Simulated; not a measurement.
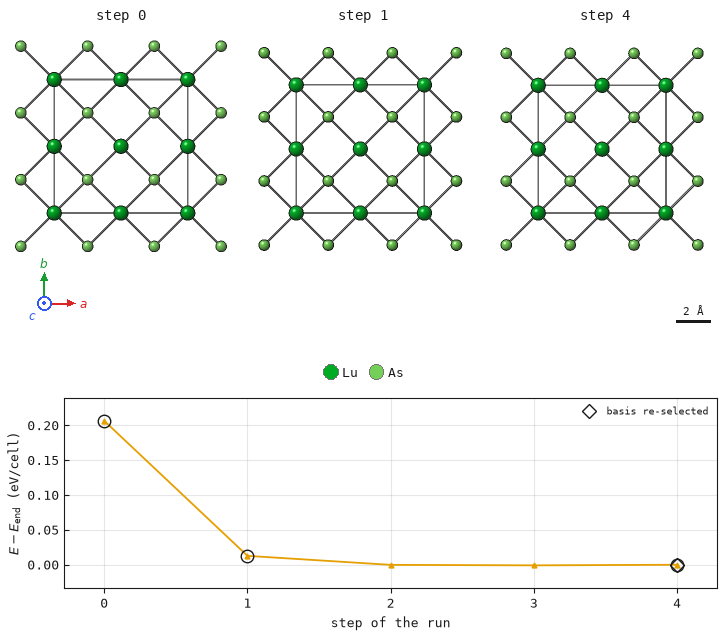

Frames of a relaxation of a slab of composition LuAs, marked on the history of the run. The picture is a ball-and-stick view of the 2 × 2 repeat of the cell, outlined in the plane, without the vacuum, seen along the c axis.

Method: DFT PBE+D3(BJ), scalar-relativistic, plane waves, PAW. (plane-wave cutoff 420 eV; k-point mesh 10 × 10 × 1; occupations gaussian; smearing width 0.01 eV; no spin polarisation; cell and atoms relaxed; force threshold 0.005 eV/Å; at most 80 steps)

**Describe the path.**

The largest moves relative to the cell and the layer's centre, 0.10 Å, are those of Lu and As atoms. By element the largest moves are Lu 0.10 Å, As 0.10 Å. In the plane the drawn cell goes a 8.061 → 7.711 Å (−4.3 %), b 8.061 → 7.711 Å (−4.3 %). Near-neighbour distances that change, for instance: As–Lu 2.857 → 2.726 Å. Bond angles that change, for instance: As–Lu–As 172.0° → 180.0°, Lu–As–Lu 172.0° → 180.0°. The energy falls by 0.206 eV per cell of the calculation in 3 accepted moves (4 points after the start). The largest force component goes from 0.33 to 0.00094 eV/Å. At 1 point the geometry stayed and the basis and grid were re-selected for the new cell (energy shift of 0.9 meV per cell of the calculation at most each time). From step 0 to 1: Lu and As atoms move most (0.17 Å), energy −0.194 eV per cell of the calculation. From step 1 to 4: Lu and As atoms move most (0.07 Å), energy −12.8 meV per cell of the calculation.

| step | E − E(0), meV/atom | largest force component, eV/Å | note |
| --- | --- | --- | --- |
| 0 | 0.00 | 0.3280 |  |
| 1 | -96.87 | 0.1735 |  |
| 2 | -103.33 | 0.0362 |  |
| 3 | -103.68 | 0.0009 |  |
| 4 | -103.25 | 0.0009 | same geometry, new basis |

Run time: the PBE+D3(BJ) cell relaxation behind this (2 atoms in its input) took 1.9 min on 2 threads of Arm Neoverse V1, with a peak memory of 0.69 GiB. Command: `dft run input.yaml --threads 2 --pin off --max-ram 5632MiB --backend cpu --events-out ev --progress --plain --runs-dir out`. The host was shared with other jobs. The program was a development build.
